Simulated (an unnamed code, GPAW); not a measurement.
**A 9-layer slab of Pb(100): work function by functional and basis**

Wanted: work functions and dipole of a 9-layer slab of Pb(100), with the cost of each level.

Method: unnamed-code plane waves; slab in vacuum with a dipole correction, relaxation, in the first sound run; inputs show where later runs differ, in GPAW 26.7.0 and the unnamed code.

### Step 1. The starting structure

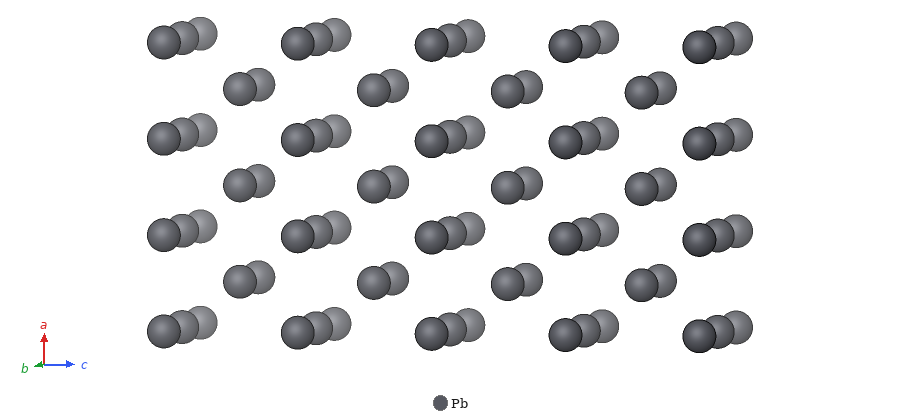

Start, viewed from the side, with the c axis across the page; lead dark grey. 3×2×1 cells are drawn. Some periodic images of atoms are drawn too.

The cell holds 9 atoms: 9 Pb. Its edges and angles: a = 3.500 Å, b = 3.500 Å, c = 35.800 Å, α = 90.0°, β = 90.0°, γ = 90.0°. Vacuum lies along c.

### Step 2. Relaxation

The atoms are relaxed first, since the surface dipole, and with it the work function, follows the positions of the outer layers. The lowest 4 atoms are held at bulk positions and keep their forces.

The input, input.yaml:

```yaml
crystal:
  lattice:
    - [3.5001785669, 0.0, 0.0]
    - [0.0, 3.5001785669, 0.0]
    - [0.0, 0.0, 35.8]
  atoms:
    - { symbol: Pb, position: [0.0, 0.0, 0.2234636872] }
    - { symbol: Pb, position: [0.5, 0.5, 0.2925977654] }
    - { symbol: Pb, position: [0.0, 0.0, 0.3617318436] }
    - { symbol: Pb, position: [0.5, 0.5, 0.4308659218] }
    - { symbol: Pb, position: [0.0, 0.0, 0.5] }
    - { symbol: Pb, position: [0.5, 0.5, 0.5691340782] }
    - { symbol: Pb, position: [0.0, 0.0, 0.6382681564] }
    - { symbol: Pb, position: [0.5, 0.5, 0.7074022346] }
    - { symbol: Pb, position: [0.0, 0.0, 0.7765363128] }
kpoints:
  mp_grid: { grid: [9, 9, 1] }
hamiltonian:
  xc: pbe
scf:
  occupations: { method: fermi_dirac, width: 0.1 }
efield:
  axis: 3
  dipole_correction: true
  ramp_width: 0.05
relax:
  f_tol: 0.02
  max_steps: 60
  constraints: [{ sites: [0, 1, 2, 3] }]
output:
  write_potential: true
  write_density: true
  volumetric_format: npy
```

On the command line:

```bash
$ dft run input.yaml --threads 4 --pin off --max-ram 8192MiB --backend cpu --events-out ev --progress --plain --runs-dir out
```

Numbers of over 12 decimals in the logs are rounded to 6 here.

What it wrote:

```text
Engine: dft, x86_64-unknown-linux-gnu
Pseudopotentials: kind: paw
Pseudopotential: Pb, paw, valence charge 14, recommended cutoff 420 eV (normal), Pb.paw
Functional definition: PBE
  parameter kappa = 0.804
  parameter beta = 0.066725
  exchange = pbe_x(kappa = kappa, mu = beta*pi^2/3)
  correlation = pbe_c(beta = beta)
Crystal: 9 atoms, lattice volume = 438.595 Å³
Basis set: ecut = 420 eV, 8571 PW (Γ), exchange–correlation on 48×48×480 points (8 copies of the dense FFT grid, shifted against one another)
Bands: 76, of which v1, the nominal top of the filled ones, is band 63 counted from 1 (62 counted from 0)
Symmetry: 8 space group operations
k-points: 15 of 81
Non-local potential: Pb, projectors of the file, l = 0: 2, l = 1: 2, l = 2: 2, l = 3: 2
PAW form: soft (Blöchl's): semilocal exchange-correlation on the pseudo side does not see the compensation charge
PAW one-centre angular grid: Pb, 590 points (default); XC on 64 Gauss nodes
Initial density: superposition of atomic densities (neutral atoms: chi_scale 0, normalization atom), corrected by the library's trained network
Initial wavefunctions: pseudopotential atomic-orbital guess
Functional: x = pbe(κ = 0.804, μ = 0.219515), c = pbe(β = 0.066725)
SCF iter   1: F=—  HF=-107157.231337 eV  |F-HF|=—  |Δ(HF+E_count)|=         —  Δρ=1.11e-3  dr2=1.92e-1  ethr=1.77e-3  p=0.000 e·Å  D=8.18e-14 V/Å  ΔV_dip=-0.00 eV  dr2_dipole=9.40e-8  V_vac-E_F(+/−)=3.66/3.66 eV  ⟨swp⟩=6.9  Hψ=4503  notcnv=0  defer=1
efield: sawtooth ramp at fractional position 0.9750 (placed from the atoms, in the widest stretch of the axis that holds none; the zero of the levels goes with the place), width 0.0500; the density the first Hamiltonian is built on has a dipole p = 0.000 e·Å; the dipole correction subtracts the counter field D = 8.18e-14 V/Å, which shifts the + side's vacuum level by -0.00 eV against the − side's; the planar-averaged density in the ramp window peaks in size at 1.3e-5 e/Å³
preconditioner: auto → LDOS  [metal: Δε(μ)=0.005 eV  Ē_g=15.938 eV  σ=0.100 eV  W_gap=0.01  n_scr=84 (ndim 8)  ℏωp=19.9 eV  f_vac=0.347  D(μ)=4.80/eV (n_scr^D=16)  β→1.0]
SCF iter   2: F=—  HF=-107157.228824 eV  |F-HF|=—  |Δ(HF+E_count)|=   2.51e-3  Δρ=4.11e-4  dr2=2.01e-3  ethr=1.52e-4  p=-0.000 e·Å  D=-5.32e-6 V/Å  ΔV_dip=0.00 eV  dr2_dipole=1.04e-7  V_vac-E_F(+/−)=3.73/3.73 eV  ⟨swp⟩=2.0  Hψ=1449  notcnv=0  defer=10
SCF iter   3: F=—  HF=-107157.228826 eV  |F-HF|=—  |Δ(HF+E_count)|=   2.57e-6  Δρ=2.35e-4  dr2=6.89e-4  ethr=1.59e-6  p=-0.000 e·Å  D=-1.37e-6 V/Å  ΔV_dip=0.00 eV  dr2_dipole=1.18e-8  V_vac-E_F(+/−)=3.74/3.74 eV  ⟨swp⟩=2.1  Hψ=2154  notcnv=0  defer=10
SCF iter   4: F=—  HF=-107157.228736 eV  |F-HF|=—  |Δ(HF+E_count)|=   9.03e-5  Δρ=4.26e-5  dr2=4.88e-5  ethr=5.47e-7  p=-0.000 e·Å  D=-6.13e-7 V/Å  ΔV_dip=0.00 eV  dr2_dipole=9.33e-10  V_vac-E_F(+/−)=3.75/3.75 eV  ⟨swp⟩=2.5  Hψ=1985  notcnv=0  defer=10
iter 5 did not close the SCF: its close was put off for the readings that it lacked (scf_convergence_deferred on its scf_iter line)
SCF iter   5: F=-107157.228733 eV  HF=-107157.228734 eV  |F-HF|=1.45e-6  |Δ(HF+E_count)|=   1.94e-6  Δρ=1.56e-5  dr2=2.60e-6  ethr=3.87e-8  p=-0.000 e·Å  D=-3.61e-7 V/Å  ΔV_dip=0.00 eV  dr2_dipole=8.38e-11  V_vac-E_F(+/−)=3.75/3.75 eV  ⟨swp⟩=2.7  Hψ=1948  notcnv=0  defer=10
SCF iter   6: F=-107157.228734 eV  HF=-107157.228734 eV  |F-HF|=1.53e-8  |Δ(HF+E_count)|=   8.03e-8  Δρ=4.42e-6  dr2=1.39e-7  ethr=2.06e-9  p=-0.000 e·Å  D=-1.73e-7 V/Å  ΔV_dip=0.00 eV  dr2_dipole=1.26e-11  V_vac-E_F(+/−)=3.75/3.75 eV  ⟨swp⟩=9.3  Hψ=9552  notcnv=0
SCF 1 converged in 6 iterations: F = -107157.228734 eV  dr2 = 1.39e-7
  greatest PAW one-centre occupation: 0.978 electrons in one spin orbital (limit 2), on the Pb atom at site 8 (counted from 0), in its partial waves of l = 2
relax step   1: F+E_penalty+E_count = -107157.22873413 eV  Δ(F+E_penalty+E_count) = +0.000e0 eV  max|allowed force component| = 3.516e-1 eV/Å  Δτ_max = 0.0000 Å  (6 SCF iters, dr2 threshold 1.00e-5 eV, accepted)
Initial density: handed on by an earlier stage of this run
Initial wavefunctions: those handed on with the density
iter 1 solved again at ethr=4.09e-5 eV; its pass at ethr=3.10e-3 eV (dr2=5.16e-2 eV) is discarded
SCF iter   1: F=—  HF=-107157.264165 eV  |F-HF|=—  |Δ(HF+E_count)|=         —  Δρ=1.28e-3  dr2=5.29e-2  ethr=4.09e-5  p=-0.000 e·Å  D=-1.22e-7 V/Å  ΔV_dip=0.00 eV  dr2_dipole=2.48e-2  V_vac-E_F(+/−)=3.76/3.76 eV  ⟨swp⟩=1.1  Hψ=4357  notcnv=0  defer=10
efield: sawtooth ramp at fractional position 0.9750 (handed on by an earlier solve), width 0.0500; the density the first Hamiltonian is built on has a dipole p = -0.000 e·Å; the dipole correction subtracts the counter field D = -1.22e-7 V/Å, which shifts the + side's vacuum level by +0.00 eV against the − side's; the planar-averaged density in the ramp window peaks in size at 9.1e-7 e/Å³
preconditioner: auto → LDOS  [metal: Δε(μ)=0.025 eV  Ē_g=15.917 eV  σ=0.100 eV  W_gap=0.06  n_scr=84 (ndim 8)  ℏωp=19.9 eV  f_vac=0.344  D(μ)=4.96/eV (n_scr^D=16)  β→1.0]
SCF iter   2: F=—  HF=-107157.261910 eV  |F-HF|=—  |Δ(HF+E_count)|=   2.26e-3  Δρ=4.87e-4  dr2=7.24e-3  ethr=4.09e-5  p=-0.002 e·Å  D=-7.46e-4 V/Å  ΔV_dip=0.03 eV  dr2_dipole=4.09e-3  V_vac-E_F(+/−)=3.79/3.76 eV  ⟨swp⟩=1.4  Hψ=1128  notcnv=0  defer=10
SCF iter   3: F=—  HF=-107157.262035 eV  |F-HF|=—  |Δ(HF+E_count)|=   1.26e-4  Δρ=4.53e-4  dr2=1.87e-3  ethr=5.74e-6  p=-0.002 e·Å  D=-6.38e-4 V/Å  ΔV_dip=0.02 eV  dr2_dipole=2.94e-4  V_vac-E_F(+/−)=3.78/3.76 eV  ⟨swp⟩=2.0  Hψ=2133  notcnv=0  defer=11
SCF iter   4: F=—  HF=-107157.261620 eV  |F-HF|=—  |Δ(HF+E_count)|=   4.15e-4  Δρ=8.11e-5  dr2=6.60e-5  ethr=1.48e-6  p=-0.001 e·Å  D=-6.07e-4 V/Å  ΔV_dip=0.02 eV  dr2_dipole=2.23e-5  V_vac-E_F(+/−)=3.78/3.76 eV  ⟨swp⟩=2.1  Hψ=1923  notcnv=0  defer=11
SCF iter   5: F=-107157.261608 eV  HF=-107157.261611 eV  |F-HF|=2.41e-6  |Δ(HF+E_count)|=   9.31e-6  Δρ=1.89e-5  dr2=2.63e-6  ethr=6.13e-9  p=-0.001 e·Å  D=-5.76e-4 V/Å  ΔV_dip=0.02 eV  dr2_dipole=5.88e-7  V_vac-E_F(+/−)=3.78/3.76 eV  ⟨swp⟩=12.5  Hψ=11458  notcnv=0
SCF 2 converged in 5 iterations: F = -107157.261608 eV  dr2 = 2.63e-6
  greatest PAW one-centre occupation: 0.978 electrons in one spin orbital (limit 2), on the Pb atom at site 0 (counted from 0), in its partial waves of l = 2
relax step   2: F+E_penalty+E_count = -107157.26160841 eV  Δ(F+E_penalty+E_count) = -3.287e-2 eV  max|allowed force component| = 1.028e-1 eV/Å  Δτ_max = 0.1936 Å  (5 SCF iters, dr2 threshold 7.73e-6 eV, accepted)
[...]
preconditioner: auto → LDOS  [metal: Δε(μ)=0.011 eV  Ē_g=15.899 eV  σ=0.100 eV  W_gap=0.03  n_scr=84 (ndim 8)  ℏωp=19.9 eV  f_vac=0.339  D(μ)=5.05/eV (n_scr^D=16)  β→1.0]
SCF iter   2: F=—  HF=-107157.273800 eV  |F-HF|=—  |Δ(HF+E_count)|=   1.69e-3  Δρ=7.35e-4  dr2=1.57e-2  ethr=4.27e-5  p=-0.003 e·Å  D=-1.17e-3 V/Å  ΔV_dip=0.04 eV  dr2_dipole=1.04e-2  V_vac-E_F(+/−)=3.81/3.77 eV  ⟨swp⟩=2.5  Hψ=2151  notcnv=0  defer=9
SCF iter   3: F=—  HF=-107157.273549 eV  |F-HF|=—  |Δ(HF+E_count)|=   2.52e-4  Δρ=5.85e-4  dr2=2.46e-3  ethr=1.25e-5  p=-0.002 e·Å  D=-9.27e-4 V/Å  ΔV_dip=0.03 eV  dr2_dipole=1.31e-4  V_vac-E_F(+/−)=3.80/3.77 eV  ⟨swp⟩=2.0  Hψ=2103  notcnv=0  defer=9
SCF iter   4: F=—  HF=-107157.272837 eV  |F-HF|=—  |Δ(HF+E_count)|=   7.12e-4  Δρ=5.32e-5  dr2=5.62e-5  ethr=1.95e-6  p=-0.002 e·Å  D=-9.01e-4 V/Å  ΔV_dip=0.03 eV  dr2_dipole=3.32e-5  V_vac-E_F(+/−)=3.80/3.77 eV  ⟨swp⟩=2.0  Hψ=2035  notcnv=0  defer=9
SCF iter   5: F=—  HF=-107157.272893 eV  |F-HF|=—  |Δ(HF+E_count)|=   5.62e-5  Δρ=1.46e-5  dr2=2.13e-6  ethr=4.46e-8  p=-0.002 e·Å  D=-8.41e-4 V/Å  ΔV_dip=0.03 eV  dr2_dipole=9.03e-7  V_vac-E_F(+/−)=3.80/3.77 eV  ⟨swp⟩=2.0  Hψ=1684  notcnv=0  defer=7
SCF iter   6: F=-107157.272894 eV  HF=-107157.272894 eV  |F-HF|=8.50e-8  |Δ(HF+E_count)|=   5.32e-7  Δρ=4.26e-6  dr2=1.10e-7  ethr=5.25e-10  p=-0.002 e·Å  D=-8.22e-4 V/Å  ΔV_dip=0.03 eV  dr2_dipole=1.25e-9  V_vac-E_F(+/−)=3.80/3.77 eV  ⟨swp⟩=11.0  Hψ=9137  notcnv=0
SCF 3 converged in 6 iterations: F = -107157.272894 eV  dr2 = 1.10e-7
relax step   3: F+E_penalty+E_count = -107157.27289398 eV  Δ(F+E_penalty+E_count) = -1.129e-2 eV  max|allowed force component| = 2.502e-2 eV/Å  Δτ_max = 0.1950 Å  (6 SCF iters, dr2 threshold 6.61e-7 eV, accepted)
SCF iter   1: F=—  HF=-107157.273800 eV  |F-HF|=—  |Δ(HF+E_count)|=         —  Δρ=5.78e-4  dr2=5.30e-3  ethr=4.47e-5  p=-0.002 e·Å  D=-8.22e-4 V/Å  ΔV_dip=0.03 eV  dr2_dipole=4.78e-5  V_vac-E_F(+/−)=3.80/3.77 eV  ⟨swp⟩=5.0  Hψ=3082  notcnv=0  defer=15
efield: sawtooth ramp at fractional position 0.9750 (handed on by an earlier solve), width 0.0500; the density the first Hamiltonian is built on has a dipole p = -0.002 e·Å; the dipole correction subtracts the counter field D = -8.22e-4 V/Å, which shifts the + side's vacuum level by +0.03 eV against the − side's; the planar-averaged density in the ramp window peaks in size at 1.3e-6 e/Å³
preconditioner: auto → LDOS  [metal: Δε(μ)=0.055 eV  Ē_g=15.893 eV  σ=0.100 eV  W_gap=0.13  n_scr=84 (ndim 8)  ℏωp=19.9 eV  f_vac=0.337  D(μ)=5.11/eV (n_scr^D=16)  β→1.0]
SCF iter   2: F=—  HF=-107157.273695 eV  |F-HF|=—  |Δ(HF+E_count)|=   1.05e-4  Δρ=2.11e-4  dr2=4.82e-3  ethr=4.21e-6  p=-0.002 e·Å  D=-8.21e-4 V/Å  ΔV_dip=0.03 eV  dr2_dipole=4.30e-3  V_vac-E_F(+/−)=3.81/3.78 eV  ⟨swp⟩=2.3  Hψ=1830  notcnv=0  defer=15
SCF iter   3: F=—  HF=-107157.273606 eV  |F-HF|=—  |Δ(HF+E_count)|=   8.89e-5  Δρ=5.78e-5  dr2=5.51e-4  ethr=3.83e-6  p=-0.002 e·Å  D=-7.71e-4 V/Å  ΔV_dip=0.03 eV  dr2_dipole=5.60e-4  V_vac-E_F(+/−)=3.80/3.77 eV  ⟨swp⟩=1.0  Hψ=1119  notcnv=0  defer=15
SCF iter   4: F=—  HF=-107157.273617 eV  |F-HF|=—  |Δ(HF+E_count)|=   1.07e-5  Δρ=9.69e-5  dr2=9.72e-5  ethr=4.37e-7  p=-0.002 e·Å  D=-7.38e-4 V/Å  ΔV_dip=0.03 eV  dr2_dipole=2.30e-5  V_vac-E_F(+/−)=3.80/3.77 eV  ⟨swp⟩=2.2  Hψ=1598  notcnv=0  defer=15
SCF iter   5: F=—  HF=-107157.273640 eV  |F-HF|=—  |Δ(HF+E_count)|=   2.38e-5  Δρ=6.42e-6  dr2=5.05e-7  ethr=7.71e-8  p=-0.002 e·Å  D=-7.25e-4 V/Å  ΔV_dip=0.03 eV  dr2_dipole=1.46e-7  V_vac-E_F(+/−)=3.80/3.77 eV  ⟨swp⟩=2.0  Hψ=2013  notcnv=0  defer=15
SCF iter   6: F=-107157.273640 eV  HF=-107157.273640 eV  |F-HF|=7.51e-8  |Δ(HF+E_count)|=   3.00e-8  Δρ=2.16e-6  dr2=6.50e-8  ethr=7.94e-11  p=-0.002 e·Å  D=-7.21e-4 V/Å  ΔV_dip=0.03 eV  dr2_dipole=4.24e-8  V_vac-E_F(+/−)=3.80/3.77 eV  ⟨swp⟩=10.9  Hψ=8738  notcnv=0
SCF 4 converged in 6 iterations: F = -107157.273640 eV  dr2 = 6.50e-8
relax step   4: F+E_penalty+E_count = -107157.27364019 eV  Δ(F+E_penalty+E_count) = -7.462e-4 eV  max|allowed force component| = 1.200e-2 eV/Å  Δτ_max = 0.0767 Å  (6 SCF iters, accepted)
NSCF: frozen V_eff on 15 k-points
the band table was solved once a step of the walk had ended and its energy, with any forces and stress, was formed, with the checks that follow a solve (5806 applications of the Hamiltonian). They found nothing against the state; the energy, forces and stress were not computed again (output.eigenvalues in the input reference)
WARN: The output density's exchange-correlation potential varies sharply where the density is thin. Do not read a vacuum level from v_tot or v_xc, or from such a field of the output density. On a cell that repeats whose density bears no net charge and no dipole along the vacuum's axis use v_es (v_loc + v_h of the components); under efield.dipole_correction with no amplitude use v_es + v_field, which holds any externa [...]
SCF converged after 6 iterations
Free energy (F): -107157.273640 eV
Harris-Foulkes:  -107157.273640 eV  (|F-HF|=7.51e-8)
Internal energy: -107157.105591 eV  (E = F + TS)
E sigma→0 (E₀):  -107157.189616 eV
Entropy (-TS):   -0.168049 eV (-18.672 meV/atom)
Fermi energy:    5.407222 eV
Dipole field:    D = -0.000534 V/Å  (p = -0.001295 e·Å, saw-weighted, corrected)
Work function:   Φ+ = 3.7957 eV   Φ− = 3.7766 eV
Levels:          The Fermi level and band energies are counted from a zero that moves with the ramp; work functions are not
--- Per-component energies (eV) ---
  E_band       = -1027.943474
  E_kinetic    = 2596.890688
  E_local      = -102915.546802  (includes V_loc(G=0)·N_el)
  E_nonlocal   = 3145.822647
  E_hartree    = 50173.361232
  E_xc         = -1984.976211
  E_vxc        = -1189.628348  (∫ρ·V_xc dr)
  E_paw        = -93649.753594  (= ΣΔE_a)
  E_vpaw       = -3012.204266  (= ΣTr[D̂ρ^β])
  E_aug_tail   = 0.000440  (compensation charges beyond the density's cutoff)
  E_efield     = 0.000000  (sawtooth field / dipole correction)
  E_vefield    = 0.010126  (∫n·V_field dr)
  E_ewald      = 35477.096007
  E_smearing   = -0.168049  (= −TS)
  E_closure    = -0.000000  (closes the sum)
  Σ components = -107157.273640   (vs F -107157.273640, Δ=0.00e0)
--- Forces (eV/Å), atoms counted from 1 ---
  atom   1  Pb    -0.00000000     0.00000000     0.09352932
  atom   2  Pb     0.00000000     0.00000000    -0.33370251
  atom   3  Pb    -0.00000000     0.00000000     0.13386381
  atom   4  Pb     0.00000000     0.00000000     0.10194220
  atom   5  Pb     0.00000000     0.00000000     0.00122260
  atom   6  Pb     0.00000000     0.00000000     0.00672457
  atom   7  Pb    -0.00000000     0.00000000     0.00098873
  atom   8  Pb    -0.00000000     0.00000000     0.00745479
  atom   9  Pb    -0.00000000     0.00000000    -0.01200464
  max |Σ_I F_I| component: 1.89e-5 eV/Å
--- Band table (eV; the first three rows and the last of 15) ---
  k-point 0: bands = [... 59 lower, 7.6700, 7.6700, 7.8604, 7.9190, 7.9190, 8.3044, 8.3044, 8.7353, ... 9 higher]
  k-point 1: bands = [... 59 lower, 6.4602, 6.7498, 6.9363, 7.4356, 7.8538, 7.8860, 8.0982, 8.2094, ... 9 higher]
  k-point 2: bands = [... 59 lower, 4.8399, 5.0955, 5.5852, 6.1011, 6.5549, 7.2176, 7.5637, 8.3201, ... 9 higher]
  k-point 14: bands = [... 59 lower, 3.2689, 3.5331, 3.5410, 3.9827, 4.2516, 4.4971, 5.0658, 5.0705, ... 9 higher]
--- Relaxed structure (4 steps of the walk, 4 accepted, 0 SCFs on fresh bases) ---
  F+E_penalty+E_count = -107157.27364019 eV   max|allowed force component| = 1.200e-2 eV/Å
  atoms:
    - { symbol: Pb, position: [0.0, 0.0, 0.223464] }
    - { symbol: Pb, position: [0.5, 0.5, 0.2925977654] }
    - { symbol: Pb, position: [0.0, 0.0, 0.361732] }
    - { symbol: Pb, position: [0.5, 0.5, 0.430866] }
    - { symbol: Pb, position: [0, 0.0, 0.502797] }
    - { symbol: Pb, position: [0.5, 0.5, 0.574443] }
    - { symbol: Pb, position: [0, 0.0, 0.645089] }
    - { symbol: Pb, position: [0.5, 0.5, 0.719923] }
    - { symbol: Pb, position: [0, 0.0, 0.786898] }
```

It took 34 s on 4 threads of AMD EPYC 7R13 (Zen 3), shared host; peak memory 1.2 GiB.

Relaxation path:

```tsv
step	energy less that of the first step (eV)	largest force component (eV/Å)
1	0.0000	0.3516
2	-0.0329	0.1028
3	-0.0442	0.0250
4	-0.0449	0.0120
```

Forces are held to the 8 operations that the run works with; a distortion that breaks them can't arise in this run.

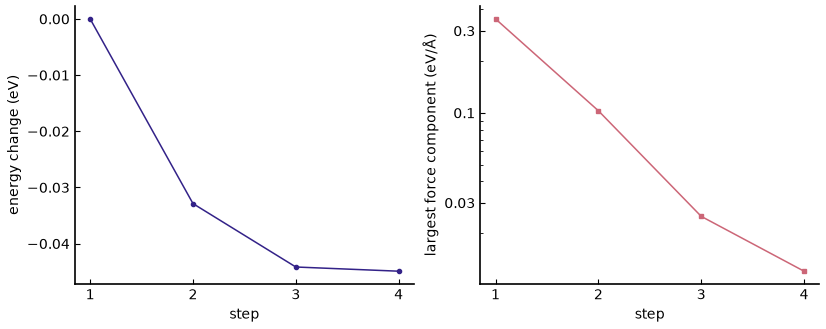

Energy and largest force along the relaxation.

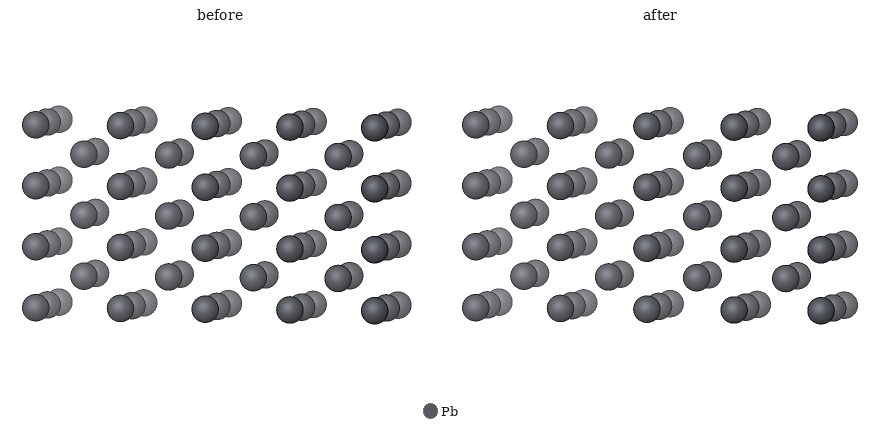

The structure before and after the relaxation, drawn at the same scale.

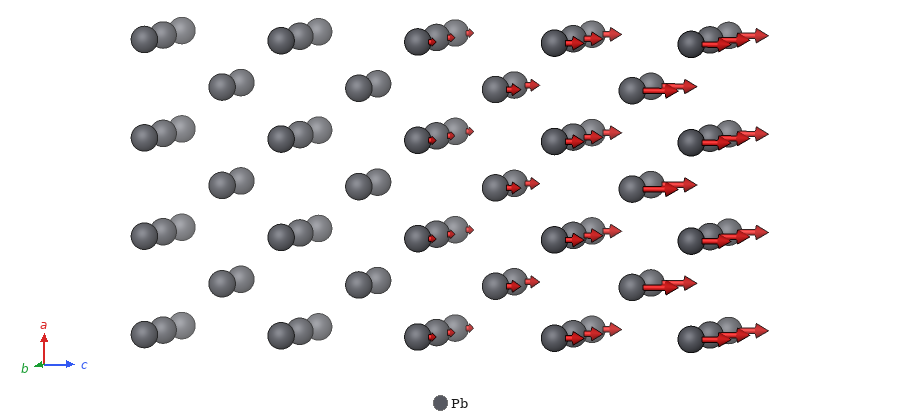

Displacements in the relaxation, exaggerated; the longest in the cell stands for 0.45 Å. 3×2×1 cells are drawn. Some periodic images of atoms are drawn too.

The atoms that moved most (Å):

```tsv
atom	dx	dy	dz	length
Pb8	0.000	0.000	0.448	0.448
Pb9	0.000	0.000	0.371	0.371
Pb7	0.000	0.000	0.244	0.244
Pb6	0.000	0.000	0.190	0.190
Pb5	0.000	0.000	0.100	0.100
```

Final coordinates:

```cif
data_structure
_symmetry_space_group_name_H-M 'P 1'
_symmetry_Int_Tables_number 1
_cell_length_a 3.5002
_cell_length_b 3.5002
_cell_length_c 35.8000
_cell_angle_alpha 90.000
_cell_angle_beta 90.000
_cell_angle_gamma 90.000
_cell_volume 438.59
loop_
_atom_site_label
_atom_site_type_symbol
_atom_site_fract_x
_atom_site_fract_y
_atom_site_fract_z
_atom_site_occupancy
Pb1 Pb 0.00000 0.00000 0.22346 1
Pb2 Pb 0.50000 0.50000 0.29260 1
Pb3 Pb 0.00000 0.00000 0.36173 1
Pb4 Pb 0.50000 0.50000 0.43087 1
Pb5 Pb 0.00000 0.00000 0.50280 1
Pb6 Pb 0.50000 0.50000 0.57444 1
Pb7 Pb 0.00000 0.00000 0.64509 1
Pb8 Pb 0.50000 0.50000 0.71992 1
Pb9 Pb 0.00000 0.00000 0.78690 1
```

This step gave:

```yaml
free_energy: -107157.2736 eV
smearing_term_ts: 0.1680 eV
symmetry_operations: 8
upper_work_function: 3.796 eV
lower_work_function: 3.777 eV
dipole_along_the_normal: -0.001295 e·Å
dipole_field: -5.34e-4 V/Å
vacuum_level_above: 9.203 eV
vacuum_level_below: 9.184 eV
```

(Continued in part 2 of 3.)

[Logs are printed without paths, hosts, clocks, repeated set-up lines and the standing remarks that a program may print on its own settings, such as how far it seeks lower states.]

[Hosts, paths, dates, database ids (printed as entryN), source tags and the programs' standing remarks are cut or masked in the printed files.]
